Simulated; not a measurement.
# Abstraction of Cl: C2HCl3Si + MgCl → C2HCl2Si + MgCl2

Gas-phase species: C2HCl3Si `C#C[Si](Cl)(Cl)Cl`, singlet; MgCl, doublet; C2HCl2Si `C#C[Si](Cl)Cl`, doublet; MgCl2 `[Cl][Mg][Cl]`, singlet. A radical takes Cl: the energy is the difference in strength between the Si–Cl bond broken and the Mg–Cl bond made.

Shapes, held fixed at every level: PBE0-D4/def2-TZVP. Programs: an electronic-structure code. The zero-point and thermal change to 298 K, harmonic and unscaled (PBE0-D4/def2-TZVP), is -1.1 kJ/mol.

| level | kind | ΔH(298 K) (kJ/mol) | less CCSD(T)/def2-TZVPP |
| --- | --- | --- | --- |
| PBE-D4/def2-TZVPP | GGA | +2.4 | -5.8 |
| B3LYP-D4/def2-TZVPP | global hybrid | -1.2 | -9.4 |
| BHLYP-D4/def2-TZVPP | global hybrid | +2.6 | -5.6 |
| wB97M-V/def2-TZVPP | range-separated hybrid | +4.5 | -3.7 |
| CCSD(T)/def2-SVP | coupled cluster or CI | -6.1 | -14.3 |
| CCSD/def2-TZVPP | coupled cluster or CI | +4.9 | -3.3 |
| CCSD(T)/def2-TZVPP | coupled cluster or CI | +8.2 | 0.0 |

The highest level, CCSD(T)/def2-TZVPP, gives ΔH(298 K) = +8.2 kJ/mol; the levels span -6.1 to +8.2. They disagree on the sign: 5 of 7 are positive. The column of differences is taken from that level and isn't an error. No measured value is set beside it here. Spin contamination: C2HCl2Si (⟨S²⟩ up to 0.80). Open shells run unrestricted. Outer-core shells of Mg are correlated, in sets that cover them unevenly. Sets without diffuse functions underbind ionic bonds of s-block metals. CCSD(T)/def2-TZVPP lies outside the range of the other correlated levels here, so it shouldn't be taken on trust.

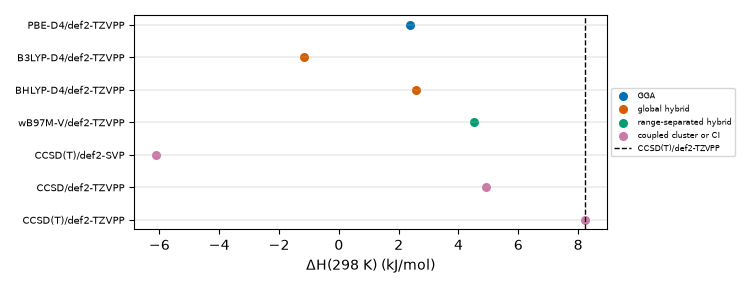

The values of the table, level by level.

Cost: 28 timed runs behind this (inputs of 2 to 7 atoms) took 0.35 s to 3.2 min of wall time each (median 3.1 s), on 2 to 4 threads of Arm Neoverse V2 (where recorded). Of these: PBE-D4/def2-TZVPP single point (4 runs), 0.55 to 2.6 s each; BHLYP-D4/def2-TZVPP single point (4 runs), 0.55 to 6 s each; wB97M-V/def2-TZVPP single point (4 runs), 2.2 to 14 s each; CCSD(T)/def2-TZVPP single point (4 runs), 1.7 s to 3.2 min each. This isn't a like-for-like benchmark. Some hosts were shared, and the program was a development build.
